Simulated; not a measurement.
# Cs at a quarter monolayer on different metals

How does the change of the work function by Cs depend on the metal face under it?

**Method.** Plane waves with PAW datasets (the program's set soft_2), PBE; unreconstructed slabs of 4 or 5 layers at the tabulated experimental lattice constant with the lower two held, one adsorbate in a 2×2 cell relaxed from the site named, 6×6 k-points (12×12 for the clean 1×1 cell), 18 Å of vacuum, dipole correction. The dipole per adsorbate is the change of the cell's dipole; electronegativities are Pauling's.

Results:

| system | starting site | electronegativity, adsorbate less metal | clean (eV) | covered (eV) | change (eV) | dipole per adsorbate (D) |
| --- | --- | --- | --- | --- | --- | --- |
| Cs/Pt(111) | fcc | −1.49 | 5.70 | 1.45 | −4.25 | +2.99 |
| Cs/Ir(111) | fcc | −1.41 | 5.49 | 1.55 | −3.94 | +2.68 |
| Cs/Rh(111) | fcc | −1.49 | 5.17 | 1.56 | −3.61 | +2.39 |
| Cs/Au(111) | fcc | −1.75 | 5.16 | 1.69 | −3.47 | +2.71 |
| Cs/Ru(0001) | fcc | −1.41 | 5.05 | 1.62 | −3.43 | +2.31 |
| Cs/Ni(111) | fcc | −1.12 | 5.07 | 1.80 | −3.28 | +1.86 |
| Cs/W(110) | hollow | −1.57 | 4.84 | 1.59 | −3.25 | +2.44 |
| Cs/Ni(100) | hollow | −1.12 | 4.88 | 1.73 | −3.16 | +2.09 |
| Cs/Co(0001) | fcc | −1.09 | 4.93 | 1.85 | −3.07 | +1.77 |
| Cs/Cu(110) | hollow | −1.11 | 4.43 | 1.37 | −3.06 | +3.01 |
| Cs/Nb(110) | hollow | −0.81 | 4.49 | 1.57 | −2.93 | +2.39 |
| Cs/Hf(0001) | fcc | −0.51 | 4.33 | 1.53 | −2.80 | +2.63 |
| Cs/Cu(111) | fcc | −1.11 | 4.79 | 1.98 | −2.80 | +1.66 |
| Cs/Cu(100) | hollow | −1.11 | 4.57 | 1.80 | −2.77 | +1.88 |
| Cs/Ti(0001) | fcc | −0.75 | 4.37 | 1.60 | −2.77 | +2.21 |
| Cs/Ag(111) | fcc | −1.14 | 4.47 | 1.86 | −2.61 | +1.98 |
| Cs/Ag(100) | hollow | −1.14 | 4.24 | 1.64 | −2.61 | +2.31 |
| Cs/W(100) | hollow | −1.57 | 4.14 | 1.55 | −2.59 | +2.72 |

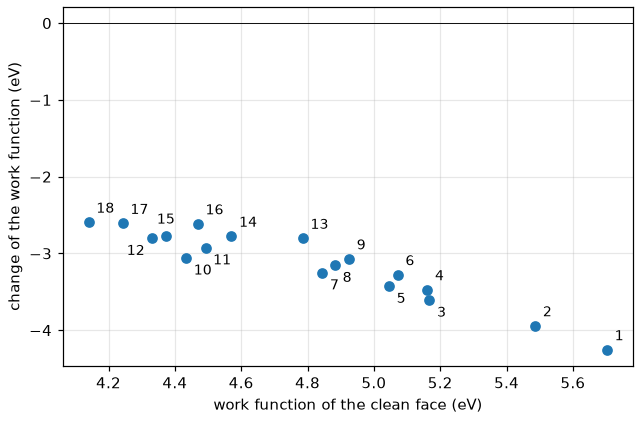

Change of the work function at 0.25 ML.

**Reading.** The change runs from −4.25 eV (Cs/Pt(111)) to −2.59 eV (Cs/W(100)); falls of over 0.15 eV: 18, rises: 0, in between: 0. The covered faces span 1.37 to 1.98 eV and the clean ones 4.14 to 5.70 eV; covered follows clean with a slope of −0.01, where 0 would mean that the adsorbate alone sets the work function and 1 a step that doesn't depend on the clean value; the points scatter about that line by 0.15 eV. A positive dipole has its positive end outwards. Worked for Cs/Pt(111): +2.99 D is +0.623 e·Å, one in 26.6 Å², and the Helmholtz step −180.95 V·Å × p/A is −4.24 eV against a change of −4.25 eV; what is left is a shift on the thin slab's other side.

**Limits.** A quarter monolayer means unlike densities on unlike faces. One starting site was run; real layers may sit elsewhere, sink into the surface or rebuild it. Changes under about 0.15 eV are within the error of slabs this thin. Only Co and Ni were run with spin. The table is a selection: not every member that was run is listed.

Wall times in the study that this comes from, which may hold more runs than are used here (cutoff 420 eV), on shared hosts:

| run | level | formula | atoms | k-mesh | hardware | runs | wall time |
| --- | --- | --- | --- | --- | --- | --- | --- |
| relaxation of atoms | PBE | various | 4 to 37 | 4×4×1 to 12×12×1 | 4 threads of Arm Neoverse V1 | 8 | 17 s to 44 min each |
| relaxation of atoms and DOS | PBE | various | 17 | 6×6×1 | 4 threads of Arm Neoverse V1 | 5 | 3.9 to 12 min each |
| relaxation of atoms | PBE | Ir | 4 | 12×12×1 | 4 threads of Intel Xeon Platinum 8559C (Emerald Rapids) | 1 | 4.6 s |
| relaxation of atoms and DOS | PBE | CsIr16 | 17 | 6×6×1 | 4 threads of Intel Xeon Platinum 8559C (Emerald Rapids) | 1 | 85 s |
| relaxation of atoms | PBE | Rh; Ru; Cu | 4 | 12×12×1 | 4 threads of Arm Neoverse V2 | 3 | 4.1 to 9.4 s each |
| relaxation of atoms and DOS | PBE | CsRh16; CsRu16; CsCu16 | 17 | 6×6×1 | 4 threads of Arm Neoverse V2 | 3 | 2.2 to 3 min each |
| relaxation of atoms | PBE | Au; Ag; W | 4 to 5 | 12×12×1 | 4 threads of AMD EPYC 9R45 (Zen 5) | 4 | 2.8 to 8.2 s each |
| relaxation of atoms and DOS | PBE | CsAu16; CsAg16; CsW20 | 17 to 21 | 6×6×1 | 4 threads of AMD EPYC 9R45 (Zen 5) | 4 | 44 s to 2.5 min each |
| relaxation of atoms | PBE, spin-polarised | Ni | 4 | 12×12×1 | 4 threads of Arm Neoverse V2 | 1 | 23 s |
| relaxation of atoms and DOS | PBE, spin-polarised | CsNi16 | 17 | 6×6×1 | 4 threads of Arm Neoverse V2 | 1 | 7.1 min |
| relaxation of atoms | PBE | W | 4 | 12×12×1 | 4 threads of Intel Xeon 6975P-C (Granite Rapids) | 1 | 12 s |
| relaxation of atoms and DOS | PBE | CsW16 | 17 | 6×6×1 | 4 threads of Intel Xeon 6975P-C (Granite Rapids) | 1 | 3.7 min |
| relaxation of atoms | PBE, spin-polarised | various | 4 to 37 | 4×4×1 to 12×12×1 | 4 threads of Arm Neoverse V1 | 4 | 35 s to 50 min each |
| relaxation of atoms and DOS | PBE, spin-polarised | CsNi16; CsCo16 | 17 | 6×6×1 | 4 threads of Arm Neoverse V1 | 2 | 7.6 to 12 min each |
| relaxation of atoms | PBE | Ti | 4 | 12×12×1 | 2 threads of Arm Neoverse V1 | 1 | 19 s |
| relaxation of atoms and DOS | PBE | CsTi16 | 17 | 6×6×1 | 2 threads of Arm Neoverse V1 | 1 | 4.6 min |
